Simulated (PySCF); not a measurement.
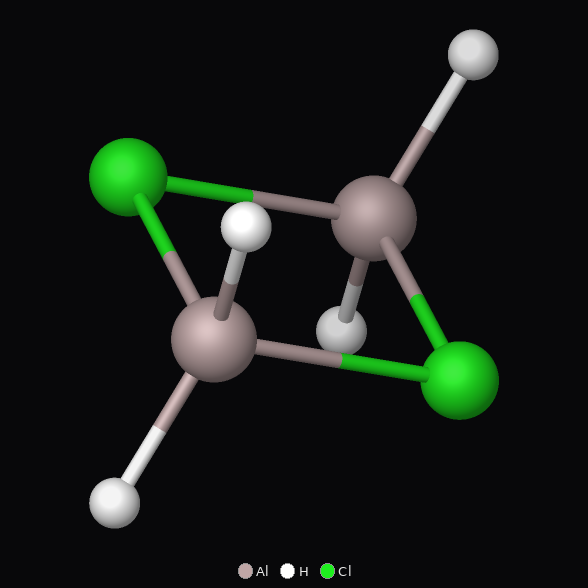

Computed geometry: PBE0-D3(BJ)/def2-SVP optimisation. No frequency run is at hand to confirm it as a minimum. Method: PBE0/def2-SVPD, gas phase (PySCF 2.14.0). Excitations: vertical, linear response.

Computed properties:

The species is Al₂Cl₂H₄.
- HOMO energy (Kohn–Sham orbital): −8.43 eV
- LUMO energy (Kohn–Sham orbital): −1.04 eV
- HOMO–LUMO gap: 7.39 eV
- mean static polarisability: 81.5 bohr³
- lowest vertical singlet excitation: 6.15 eV
- its oscillator strength: 0.000
- brightest of the 15 lowest singlets: 8.48 eV
- its oscillator strength: 0.20

Timing: the TDDFT PBE0/def2-SVPD run behind this (8 atoms in its input) took 36 s of wall time on one thread (processor not recorded).
